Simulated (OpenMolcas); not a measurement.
# HS (SMILES [SH]): a chain of runs

Wanted: a series of 10 runs (ROHF/3-21G, CASSCF(7,5)/3-21G, CASPT2(7,5)/3-21G, CASPT2[IPEA 0](7,5)/3-21G, SC-NEVPT2(7,5)/3-21G, PC-NEVPT2(7,5)/3-21G, MC-PDFT[tPBE](7,5)/3-21G, MRCI(7,5)/3-21G, and more) of HS. 

The results are computed with OpenMolcas 26.06.

1 further run of the same task is left out (set aside as unsound or not needed).

## Step 1: The molecule

The species is HS (2 atoms), meant as a doublet with charge 0. As SMILES, `[SH]`. The coordinates come from a PBE0-D4/def2-TZVP relaxation.

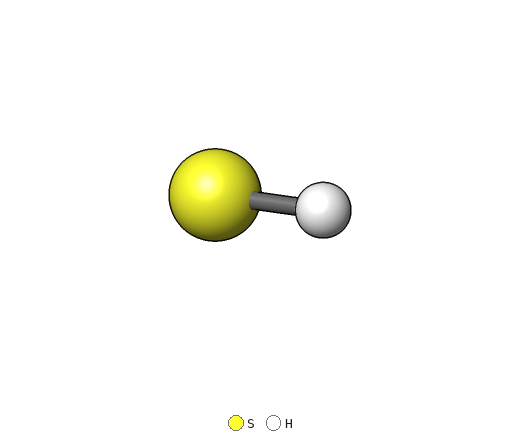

Viewed from a chosen angle; sulfur yellow, hydrogen white.

## Step 2: A single-point energy at ROHF/3-21G (run 1)

Contents of step1.inp:

```
&GATEWAY
  BasLib=$CurrDir
  Coord
  2
  angstrom
  S        0.574560      -0.187810       0.295460
  H       -0.574560       0.187810      -0.295460
  Basis=3-21G
  Group=NoSym

&SEWARD

&SCF
  UHF
  Spin=2
  PrOrbitals=1 1

&RASSCF
  FileOrb=$Project.UnaOrb
  Spin=2
  Nactel=1 0 0
  Inactive=8
  Ras2=1
  OutOrbitals=Canonical
  OrbListing=Nothing
```

The basis set 3-21G is read from a file made from the Basis Set Exchange's data (not shown).

Launch:

```sh
$ export MOLCAS_MEM=1860
$ pymolcas step1.inp > step1.log
```

The log of the run (excerpt; [...] marks lines left out):

```text
--- Start Module: gateway ---
[...]
--- Stop Module: gateway /rc=_RC_ALL_IS_WELL_ ---
[...]
      Basis functions           15
[...]
--- Start Module: scf ---
[...]
       Convergence after  10 Iterations
[...]
::    Total SCF energy                               -396.1183895035
[...]
      Total spin, S                                     0.5013867673
[...]
--- Stop Module: scf /rc=_RC_ALL_IS_WELL_ ---
--- Start Module: rasscf ---
[...]
      Number of active orbitals                  1
[...]
      Spin quantum number                      0.5
[...]
      Active orbitals                            1
[...]
      Number of CSFs                             1
[...]
      Number of root(s) required                 1
[...]
      Convergence after  6 iterations
[...]
      printout of CI-coefficients larger than  0.05 for root  1
      energy=    -396.117675
      conf/sym  1     Coeff  Weight
             1  u   1.00000 1.00000
      Natural orbitals and occupation numbers for root  1
      sym 1:   1.000000
      ************************************************************************************************************************
      *                                                    Final results                                                     *
[...]
::    RASSCF root number  1 Total energy:   -396.11767532
[...]
      Total electronic charge=   17.000000
      Total            charge=   -0.000000
[...]
      Dipole Moment (debye):
      Origin of the operator (angstrom)=    0.5394   -0.1763    0.2774
                   X= -1.1333E+00               Y=  3.7045E-01               Z= -5.8278E-01           Total=  1.3271E+00
      Quadrupole Moment (debye*angstrom):
[...]
--- Stop Module: rasscf /rc=_RC_ALL_IS_WELL_ ---
[...]
```

Wall time 3.9 s (1 thread of AMD EPYC 7R43 (Zen 3), shared host); peak memory 0.37 GiB.

## Step 3: A single-point energy at CASSCF(7,5)/3-21G (run 2)

Contents of step2.input:

```
&GATEWAY
BasLib=$CurrDir
Coord
2
angstrom
S        0.574560      -0.187810       0.295460
H       -0.574560       0.187810      -0.295460
Basis=3-21G
Group=NoSym
&SEWARD
&RASSCF
FileOrb=$CurrDir/step1.RasOrb
Spin=2
Nactel=7 0 0
Inactive=5
Ras2=5
OrbListing=Nothing
OrbAppear=Compact
```

The basis set 3-21G is read from a file made from the Basis Set Exchange's data (not shown).

Launch:

```sh
$ export MOLCAS_MEM=1860
$ pymolcas step2.input > step2.log
```

The log of the run (excerpt; [...] marks lines left out):

```text
--- Start Module: gateway ---
[...]
--- Stop Module: gateway /rc=_RC_ALL_IS_WELL_ ---
--- Start Module: seward ---
[...]
      Basis functions           15
--- Stop Module: seward /rc=_RC_ALL_IS_WELL_ ---
[...]
--- Start Module: rasscf ---
[...]
      Number of active orbitals                  5
[...]
      Spin quantum number                      0.5
[...]
      Active orbitals                            5
[...]
      Number of CSFs                            40
[...]
      Number of root(s) required                 1
[...]
      Convergence after 10 iterations
[...]
      printout of CI-coefficients larger than  0.05 for root  1
      energy=    -396.138824
      conf/sym  11111     Coeff  Weight
             1  222u0  -0.99149 0.98304
            22  202u2  -0.12149 0.01476
      Natural orbitals and occupation numbers for root  1
      sym 1:   1.998683   1.969410   1.999651   1.000000   0.032256
      ************************************************************************************************************************
      *                                                    Final results                                                     *
[...]
::    RASSCF root number  1 Total energy:   -396.13882440
[...]
      Total electronic charge=   17.000000
      Total            charge=   -0.000000
[...]
      Dipole Moment (debye):
      Origin of the operator (angstrom)=    0.5394   -0.1763    0.2774
                   X= -1.0603E+00               Y=  3.4658E-01               Z= -5.4524E-01           Total=  1.2416E+00
      Quadrupole Moment (debye*angstrom):
[...]
--- Stop Module: rasscf /rc=_RC_ALL_IS_WELL_ ---
[...]
```

It took 3.3 s on 1 thread of AMD EPYC 7R43 (Zen 3), shared host; peak memory 0.37 GiB.

Runs 3 to 9 aren't shown in full; the table further down has their settings and results.

## Step 4: The excited states at CASPT2(7,5)/3-21G (run 10)

Contents of step10.inp:

```
&GATEWAY
BasLib=$CurrDir
Coord
2
angstrom
S        0.574560      -0.187810       0.295460
H       -0.574560       0.187810      -0.295460
Basis=3-21G
Group=NoSym
&SEWARD
&RASSCF
FileOrb=$CurrDir/step2.RasOrb
Spin=2
Nactel=7 0 0
Inactive=5
Ras2=5
CIRoot=4 4 1
OrbListing=Nothing
OrbAppear=Compact
&CASPT2
XMultistate=all
Imaginary=0.2
Frozen=5
&RASSI
NrOfJobIphs=1 all
IphNames
JOBMIX
EJob
```

The basis set 3-21G is read from a file made from the Basis Set Exchange's data (not shown).

Launch:

```sh
$ export MOLCAS_MEM=1860
$ pymolcas step10.inp > step10.log
```

The log of the run (excerpt; [...] marks lines left out):

```text
[...]
      Basis functions           15
[...]
      Number of active orbitals                  5
[...]
      Spin quantum number                      0.5
[...]
      Active orbitals                            5
[...]
      Number of CSFs                            40
[...]
      Number of root(s) required                 4
[...]
      Convergence after  9 iterations
[...]
      printout of CI-coefficients larger than  0.05 for root  1
      energy=    -396.133274
      conf/sym  11111     Coeff  Weight
             1  222u0  -0.99112 0.98232
            22  202u2  -0.10912 0.01191
[...]
      Natural orbitals and occupation numbers for root  1
      sym 1:   1.998386   1.971842   1.999395   1.000000   0.030378
      Natural orbitals and occupation numbers for root  2
      sym 1:   1.998386   1.971842   1.000000   1.999395   0.030378
      Natural orbitals and occupation numbers for root  3
      sym 1:   1.983268   0.999808   1.998969   1.998968   0.018986
      Natural orbitals and occupation numbers for root  4
      sym 1:   2.000000   2.000000   1.000000   1.000000   1.000000
      ************************************************************************************************************************
      *                                                    Final results                                                     *
[...]
::    RASSCF root number  1 Total energy:   -396.13327392
::    RASSCF root number  2 Total energy:   -396.13327385
[...]
      Dipole Moment (debye):
      Origin of the operator (angstrom)=    0.5394   -0.1763    0.2774
                   X=  5.9777E-01               Y= -1.9540E-01               Z=  3.0739E-01           Total=  7.0000E-01
      Quadrupole Moment (debye*angstrom):
[...]
::    RASSI State    1     Total energy:    -396.16525820748029
::    RASSI State    2     Total energy:    -396.16525817556919
::    RASSI State    3     Total energy:    -396.01166092061180
::    RASSI State    4     Total energy:    -395.89509102228772
[...]
  SPIN-FREE ENERGIES:
  (Shifted by EMIN (a.u.) =       -396.1652582075)
 SF State       Relative EMIN(au)   Rel lowest level(eV)    D:o, cm**(-1)
     1             0.0000000000        0.0000000000              0.0000
     2             0.0000000319        0.0000008683              0.0070
     3             0.1535972869        4.1795950993          33710.7079
     4             0.2701671852        7.3516236273          59294.8434
[...]
```

Wall time 4.8 s (1 thread of AMD EPYC 7R43 (Zen 3), shared host); peak memory 0.37 GiB.

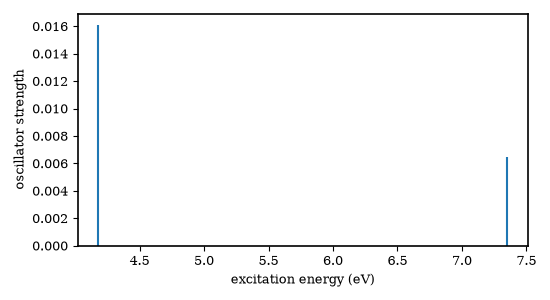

Vertical excitations as sticks.

The roots found:

| excited state | energy (eV) | strength |
| --- | --- | --- |
| 1 | 4.180 | 0.0161 |
| 2 | 7.352 | 0.0065 |

## Step 5: All runs side by side

| run | level | number of roots | active rule | energy (Eh) | dipole moment (D) of the reference | wall time |
| --- | --- | --- | --- | --- | --- | --- |
| 1 | ROHF/3-21G | – | – | -396.117675 | 1.33 | 3.9 s |
| 2 | CASSCF(7,5)/3-21G | 1 | full valence | -396.138824 | 1.24 | 3.3 s |
| 3 | CASPT2(7,5)/3-21G | 1 | full valence | -396.165256 | 1.24 | 2.9 s |
| 4 | CASPT2[IPEA 0](7,5)/3-21G | 1 | full valence | -396.165931 | 1.24 | 2.9 s |
| 5 | SC-NEVPT2(7,5)/3-21G | 1 | full valence | -396.162326 | 1.24 | 3.3 s |
| 6 | PC-NEVPT2(7,5)/3-21G | 1 | full valence | -396.162593 | 1.24 | 3.3 s |
| 7 | MC-PDFT[tPBE](7,5)/3-21G | 1 | full valence | -396.572452 | 1.24 | 3.6 s |
| 8 | MRCI(7,5)/3-21G | 1 | full valence | -396.170597 | 1.24 | 3.6 s |
| 9 | MRACPF(7,5)/3-21G | 1 | full valence | -396.170967 | 1.24 | 3.3 s |
| 10 | CASPT2(7,5)/3-21G | 4 | full valence | -396.165258 | 1.19 | 4.8 s |

## Step 6: What came out

```
                                                                    quantity          value
                                     run 10, CASPT2(7,5)/3-21G: total energy  -396.16526 Eh
                   run 10, CASPT2(7,5)/3-21G: dipole moment (CASSCF density)         1.19 D
run 10, CASPT2(7,5)/3-21G: lowest excitation energy within this active space        4.18 eV
```

Below the ROHF energy at the same shape and in the same basis (3-21G): CASSCF(7,5) -21.1 mEh; CASPT2(7,5) -47.6 mEh; CASPT2[IPEA 0](7,5) -48.3 mEh; SC-NEVPT2(7,5) -44.7 mEh; PC-NEVPT2(7,5) -44.9 mEh; MRCI(7,5) -52.9 mEh. Active-space methods hold only the correlation inside their space unless a perturbation or CI step follows. All runs together took 35 s, the longest 4.8 s.
